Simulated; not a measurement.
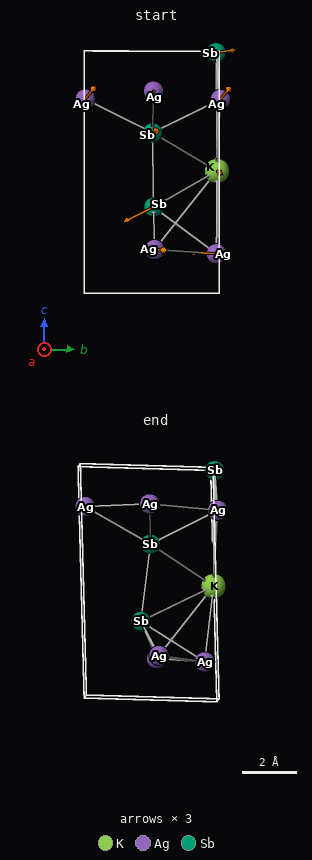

The structure of a crystal of KAg4Sb3 (a generated structure, set up in P1) (coarse preliminary run) before (top) and after (bottom) a relaxation, at one scale. The orange arrows give the displacements (the part carried along by the change of the cell is left out), 3 times their true length.

The picture is a ball-and-stick view of the cell of the calculation, seen along the a axis.

These are results of DFT PBE, scalar-relativistic, plane waves, PAW, not measurements. Set-up: plane-wave cutoff 420 eV; k-point mesh 4 × 4 × 4; occupations gaussian; smearing width 0.2 eV; no spin polarisation; cell and atoms relaxed; force threshold 0.025 eV/Å; at most 60 steps.

**What changed between the two?**

The run was cut off at its time limit before the relaxation converged, so the last structure is only a point on the way. After 5 geometry steps the energy has fallen by 0.447 eV per cell of the calculation. Largest force component: 0.96 eV/Å at the start, 0.018 eV/Å at the end. Pressure: −1.18 GPa at the start and 0.04 GPa at the end. The largest move relative to the cell is that of a Sb atom, 0.43 Å roughly along [0 −3 −1]. Largest moves by element: Sb 0.43 Å, Ag 0.35 Å, K 0.11 Å. Cell: a 4.897 → 4.923 Å (+0.5 %), b 5.013 → 4.921 Å (−1.8 %), c 8.978 → 8.589 Å (−4.3 %), α 90.2° → 93.1°, β 89.6° → 86.9°, γ 89.9° → 87.9°. Volume −5.9 %. Among the contacts that change: Ag–Ag 3.424 → 2.990 Å, Ag–Ag 3.375 → 2.992 Å, Ag–K 3.618 → 3.986 Å, Ag–Ag 3.378 → 3.049 Å. The space group (tolerance 0.01 Å) goes from P1 (No. 1) to C2 (No. 5).

Cost: the PBE cell relaxation behind this (8 atoms in its input) was stopped at its time limit after 6.1 min of wall time on one thread of AMD EPYC 7B13 (Zen 3), with a peak memory of 0.78 GiB. Launch command: `dft run input.yaml --threads 1 --pin off --max-ram 2560MiB --backend cpu --events-out ev --progress --plain --runs-dir out`. The host was shared, so the time is rough. The program was a development build.
